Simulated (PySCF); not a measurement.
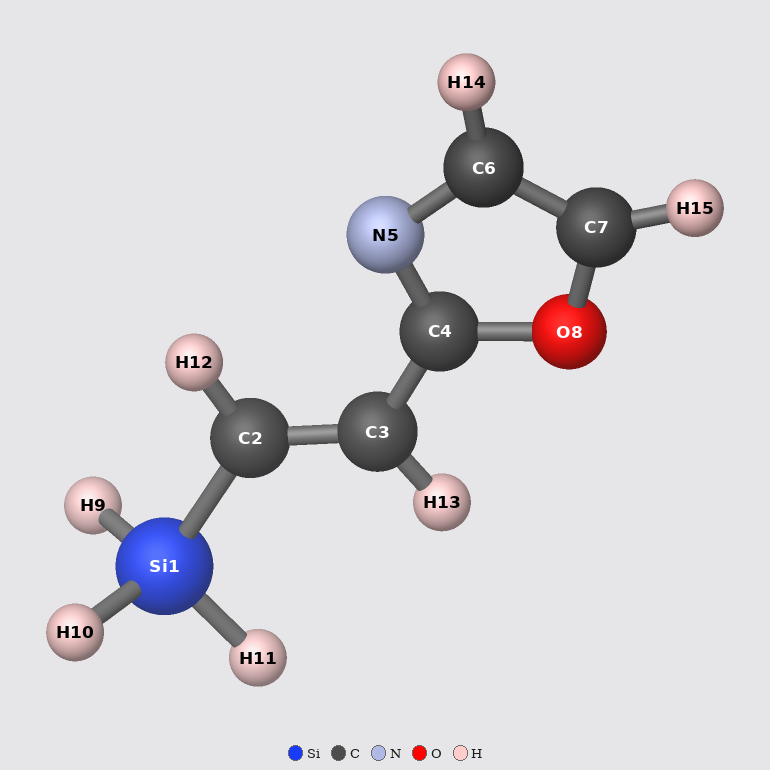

The geometry was computed by an optimisation with GFN2-xTB. No frequency run is at hand to confirm it as a minimum. Method: B3LYP/pcJ-1 indirect spin-spin coupling, non-relativistic, gas phase (PySCF 2.14.0). Isotopes: 13C, 1H, 15N, 17O, 29Si.

Give the spin–spin coupling constants of these pairs, with the number of bonds between them: C4/N5, Si1/H12, N5/O8, Si1/C4, Si1/H13, C2/N5, N5/H13, N5/H15.

```tsv
pair	bonds apart	J (Hz)
C4, N5	1	−1.0
Si1, H12	2	−9.2
N5, O8	2	−4.6
Si1, C4	3	−11.9
Si1, H13	3	−11.1
C2, N5	3	−4.2
N5, H13	3	−3.2
N5, H15	3	−0.8
```

The geometry is semi-empirical. Around Si such bond lengths and angles can be off by a tenth of an ångström or more and by several degrees, and values that hang on the shape move with them.

Timing: the B3LYP/pcJ-1 indirect spin-spin coupling run behind this (15 atoms in its input) took 2.7 min of wall time on one thread of Arm Neoverse N1, with a peak memory of 1.2 GiB. The host was shared, so the time is rough.
